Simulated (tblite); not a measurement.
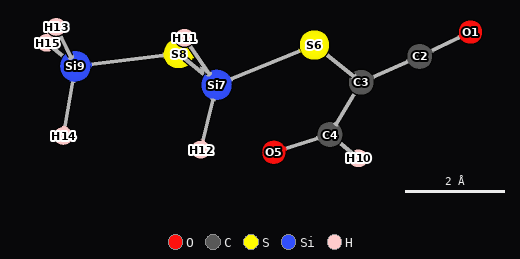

The structure as given in the input (ball-and-stick view, seen at a tilt; atoms are numbered from 1 in the order of the input). Bond lengths as drawn: C–C 1.31 to 1.42 Å, C–H 1.09 Å, C–O 1.15 to 1.22 Å, C–S 1.79 Å, H–Si 1.45 to 1.47 Å and S–Si 2.14 to 2.19 Å.

**C3H6O2S2Si2: frequency calculation**

C3H6O2S2Si2, SMILES O=C=C(C=O)S[SiH2]S[SiH3], computed with GFN2-xTB harmonic vibrations, gas phase (tblite 0.8.0).

It belongs to a series of runs on one base structure; here: H on Si replaced by SSiH3.

Input file:
```
{"job": {"kind": "ir", "xc": "GFN2-xTB", "basis": "xTB"}, "charge": 0, "multiplicity": 1}
O     -4.147038    -2.136770     1.332967
C     -3.334336    -1.451294     0.890705
C     -2.392678    -0.643609     0.458046
C     -2.043385    -0.336833    -0.885943
O     -1.101413     0.390948    -1.161232
S     -1.404985     0.129090     1.734071
Si     0.277281     0.836036     0.516666
S      1.401316    -0.745457    -0.418133
Si     3.271589     0.246274    -0.718452
H     -2.651264    -0.787981    -1.676519
H      1.090026     1.104678     1.714458
H      0.126813     2.118999    -0.144952
H      3.761394     0.716773     0.569482
H      3.044906     1.366631    -1.621204
H      4.097360    -0.799496    -1.295407
```

The first line tells a small driver script what to run in tblite; the rest is the geometry in Å.

Run on 1 CPU thread, shared host.

Command:
```bash
OMP_NUM_THREADS=1 python <driver script> task.json out
```

Output:
```
mode    cm-1     km/mol
  1      17.0      3.10
  2      26.4      2.88
  3      78.3      0.83
  4      93.2      1.81
  5     100.9      3.77
  6     118.9      3.73
  7     125.4     10.42
  8     137.9     51.67
  9     209.0      6.46
 10     277.9      5.14
 11     368.0      4.64
 12     419.8     28.16
 13     450.8     15.85
 14     473.2      8.36
 15     511.3     78.97
 16     518.1    113.13
 17     528.4     27.26
 18     542.1    101.47
 19     571.1     10.19
 20     572.1    117.94
 21     632.6     49.19
 22     658.3     91.32
 23     743.1    131.12
 24     764.9    537.14
 25     781.6    340.68
 26     796.8    201.58
 27     856.1      6.03
 28     938.6    178.28
 29    1080.6     40.41
 30    1279.5      1.33
 31    1408.7     26.87
 32    1612.9    553.70
 33    2176.7    223.56
 34    2246.1   2125.86
 35    2315.4    281.68
 36    2327.2    119.38
 37    2352.7    166.77
 38    2366.5    241.86
 39    2898.8     29.10
```

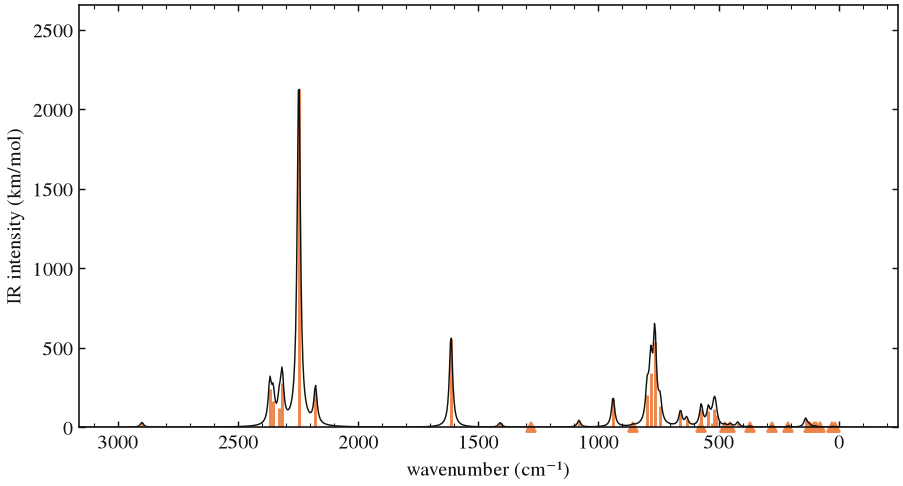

Harmonic infrared spectrum, unscaled: sticks (degenerate modes added up, dark ones marked on the axis) with a Lorentzian envelope of 16 cm⁻¹ full width, scaled to the tallest stick. 39 modes from 17 to 2899 cm⁻¹, none imaginary. The strongest line is at 2246 cm⁻¹ (2126 km/mol).

Summary:

```json
{"quantity": "outcome", "value": "converged"}
{"quantity": "total energy", "value": "−750.9844 eV"}
{"quantity": "zero-point energy", "value": "49.1440 kcal/mol"}
{"quantity": "wall time", "value": "0.88 s"}
{"quantity": "peak memory", "value": "0.18 GiB"}
```

Hardware: one thread of Arm Neoverse V1. The machine was shared with other jobs.
